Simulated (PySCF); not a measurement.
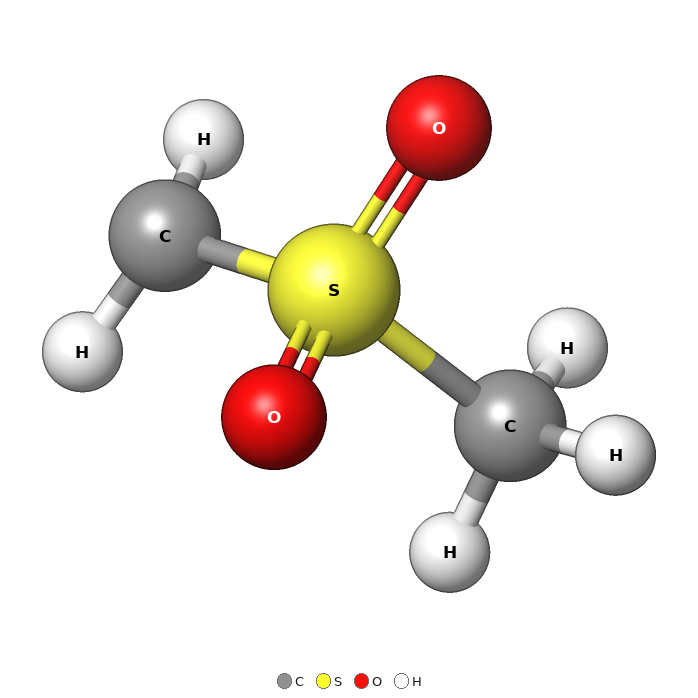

Ball-and-stick drawing of a structure. Double and triple bonds are drawn as two and three sticks.

Charge −1, singlet. Computed geometry: PBE0-D3(BJ)/def2-SVP optimisation. No frequency run is at hand to confirm it as a minimum.

**Count the atoms of each element.**

C₂H₅O₂S⁻, 10 atoms: 2 carbon, 5 hydrogen, 2 oxygen and 1 sulfur.

**What is its SMILES?**

[CH2-]S(C)(=O)=O

**Which point group does it belong to?**

Cs.

The parts below concern this one geometry. Atoms keep their numbers from picture to picture.

## Geometry

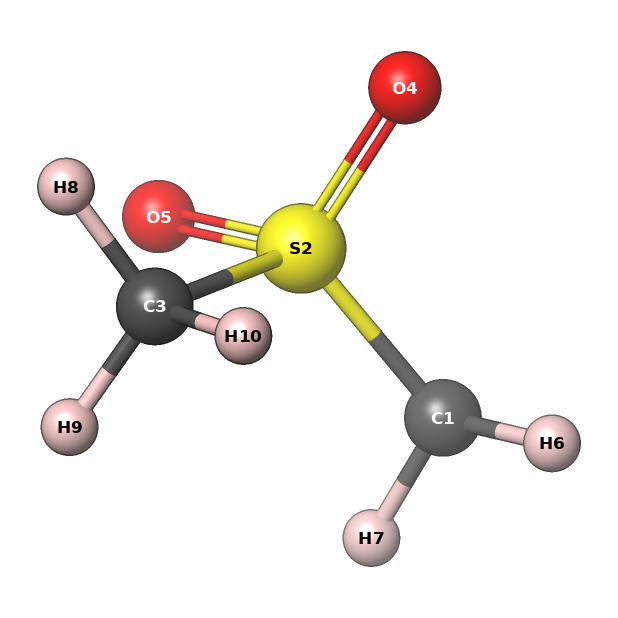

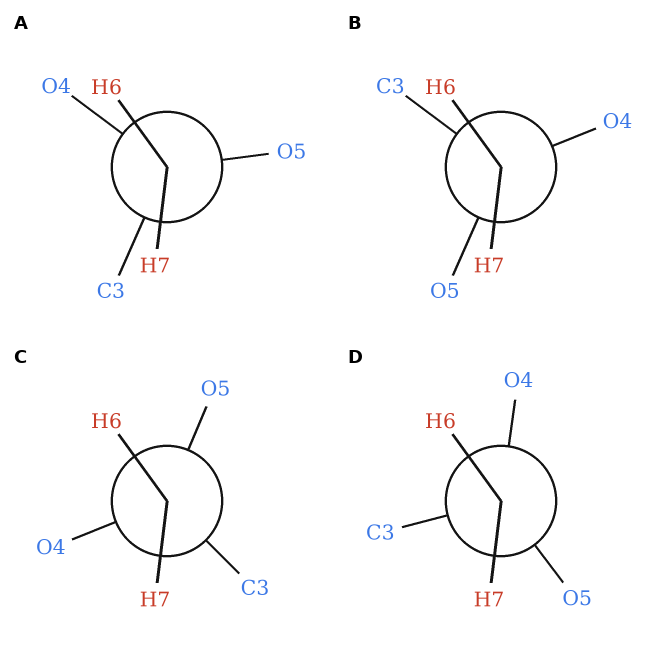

Distant atoms are faded towards the background colour. Bonds that would overlap in a projection are set slightly apart. No frequency run is at hand to confirm it as a minimum.

**Which Newman projection shows the view along C1–S2, with C1 in front?**

D. The torsion angle H6–C1–S2–O4 is 44°, synclinal (gauche).

## Quadrupole coupling

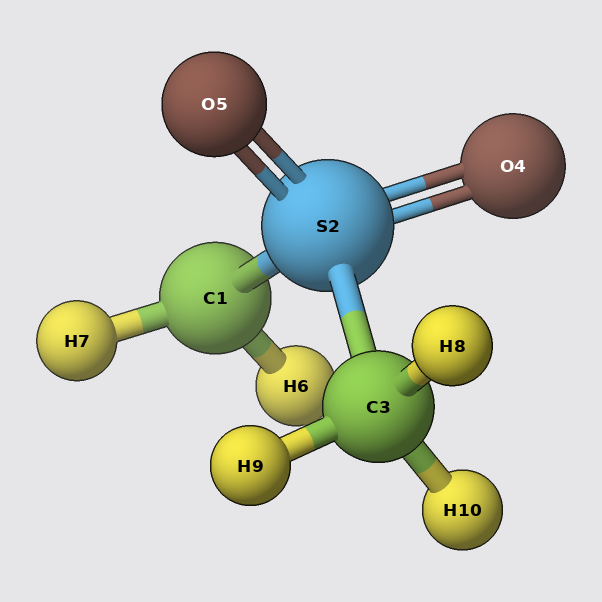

No frequency run is at hand to confirm it as a minimum. Electric field gradients from the ground-state density, PBE0/pcSseg-1 in chloroform (IEF-PCM) (PySCF 2.14.0), non-relativistic apart from any core potentials.

Give the largest field-gradient component, the quadrupole coupling constant and the asymmetry for 33S at S2 (Q = −67.81 mb), 17O at O4 (Q = −25.6 mb), 2H at H6 (Q = 2.86 mb), 2H at H8 (Q = 2.86 mb), 2H at H9 (Q = 2.86 mb).

```json
{"atom": "S2", "V_zz (a.u.)": "−0.615", "e²qQ/h (MHz)": "9.79", "η": "0.07"}
{"atom": "O4", "V_zz (a.u.)": "1.537", "e²qQ/h (MHz)": "−9.24", "η": "0.25"}
{"atom": "H6", "V_zz (a.u.)": "0.322", "e²qQ/h (MHz)": "0.216", "η": "0.18"}
{"atom": "H8", "V_zz (a.u.)": "0.294", "e²qQ/h (MHz)": "0.198", "η": "0.01"}
{"atom": "H9", "V_zz (a.u.)": "0.294", "e²qQ/h (MHz)": "0.198", "η": "0.02"}
```

## Electronic properties

No frequency run is at hand to confirm it as a minimum. Properties computed with B3LYP/def2-SVPD, gas phase (PySCF 2.14.0).

What does the calculation give?

- HOMO energy (Kohn–Sham orbital): −0.57 eV
- mean static polarisability: 71.6 bohr³

## NMR shielding

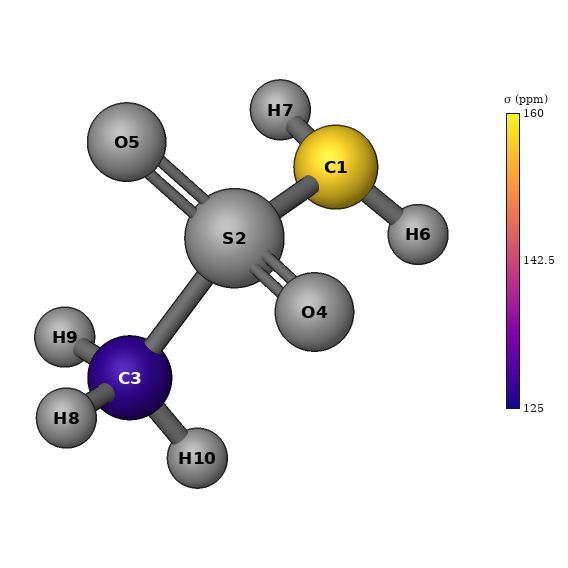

Atoms are coloured by their isotropic NMR shieldings (C only, the others grey). No frequency run is at hand to confirm it as a minimum. Properties computed with GIAO PBE0/pcSseg-1 NMR shielding, non-relativistic, IEF-PCM chloroform (PySCF 2.14.0).

List the isotropic NMR shieldings of the C atoms.

```csv
atom,σ (ppm)
C1,156.8
C3,127.3
```

Wall-clock times with 10 atoms in the input: PBE0/pcSseg-1 NMR shielding, 22 s; TDDFT B3LYP/def2-SVPD, 30 s; PBE0-D3(BJ)/def2-SVP geometry optimisation, 61 s. They ran on one thread (processor not recorded). The times give a sense of scale, and aren't a controlled comparison.
